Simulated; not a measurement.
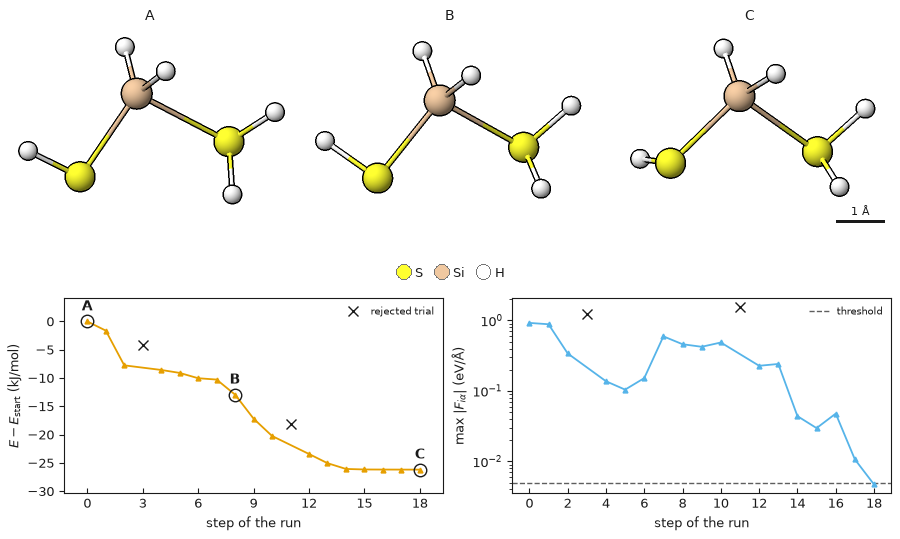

Frames of a relaxation of SiH$_{5}$S$_{2}$ (charge +1), marked on the history of the run. A ball-and-stick model, seen from a free direction.

Level of theory: RKS PBE0-D4/def2-TZVP. Set-up: force threshold 0.005 eV/Å; at most 200 steps.

What happens along the run?

Answer. The energy falls by 26.2 kJ/mol in 16 accepted moves (18 points after the start). The largest force component goes from 0.92 to 0.0047 eV/Å. The line search rejected the trial steps at points 3, 11 of the run, counted from 0. The atom that moves furthest after the best rigid fit is an H atom (1.11 Å). By element the largest moves are H 1.11 Å, S 0.73 Å, Si 0.26 Å. Near-neighbour distances that change, for instance: S–Si 2.389 → 2.337 Å, S–Si 2.111 → 2.079 Å, H–S 1.328 → 1.348 Å, H–Si 1.455 → 1.472 Å. Among the angles between lasting bonds that change: S–Si–S 97.3° → 105.9°, S–Si–H 117.5° → 112.5°, Si–S–H 98.3° → 94.0°. Among other motions, groups turn about S–Si by about 95°, S–Si by about 25°. From step 0 to 8: an H atom moves most (0.58 Å), energy −12.9 kJ/mol. From step 8 to 18: an H atom moves most (0.72 Å), energy −13.2 kJ/mol.

| step | E − E(0), kJ/mol | largest force component, eV/Å | note |
| --- | --- | --- | --- |
| 0 | 0.00 | 0.9229 |  |
| 1 | -1.62 | 0.8836 |  |
| 2 | -7.75 | 0.3405 |  |
| 3 | -4.22 | 1.2272 | rejected |
| 4 | -8.57 | 0.1373 |  |
| 5 | -9.09 | 0.1043 |  |
| 6 | -10.03 | 0.1521 |  |
| 7 | -10.27 | 0.5949 |  |
| 8 | -12.93 | 0.4598 |  |
| 9 | -17.17 | 0.4231 |  |
| 10 | -20.23 | 0.4867 |  |
| 11 | -18.18 | 1.5707 | rejected |
| 12 | -23.41 | 0.2274 |  |
| 13 | -25.03 | 0.2414 |  |
| 14 | -26.05 | 0.0439 |  |
| 15 | -26.15 | 0.0297 |  |
| 16 | -26.16 | 0.0477 |  |
| 17 | -26.17 | 0.0107 |  |
| 18 | -26.17 | 0.0047 |  |

Time and hardware: the PBE0-D4/def2-TZVP relaxation behind this (8 atoms in its input) took 63 s (wall time) on 2 threads of Arm Neoverse V1. The command was `dft run in.yaml --threads 2 --pin off --events-out ev --progress --plain --max-ram 4352MiB`. The host was shared, and the program was a development build.
